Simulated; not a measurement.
# 47SiO₂–30Li₂O–23SrO (mol %) glass: how the network is joined

A 47SiO₂–30Li₂O–23SrO (mol %) glass at 2.91 g/cm³. 119 atoms were held at 4000 K as a melt, then quenched to 300 K at 25 K/ps, with the pair potential of Pedone and co-workers (2006). After that the atoms were relaxed with PBE in the fixed cell.

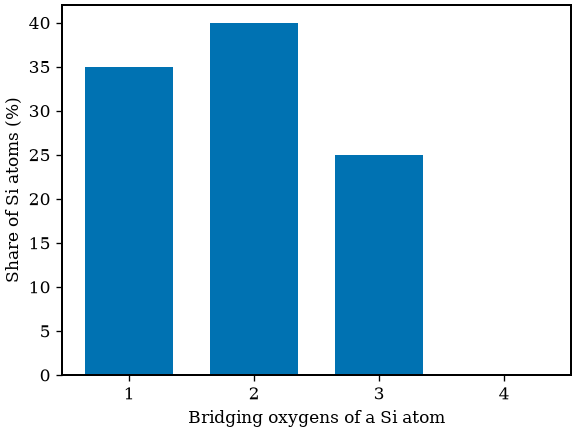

All 20 Si atoms have four oxygen neighbours. Bonds to Sr and Li aren't counted here. An oxygen bridges where it is bound to two or more Si atoms: 19 of the 63 oxygens do, 42 hang on one such atom and 2 on none. On average a Si atom has 1.90 bridging oxygens. Neighbouring units (each a Si atom with its oxygens) share one corner each, never an edge.

Values given without a source come from calculations.

Run time: 5.1 min on 4 threads of Arm Neoverse V2, shared host (relaxation of atoms, PBE, Sr10Li26Si20O63, 119 atoms, k-mesh 1×1×1, cutoff 420 eV).
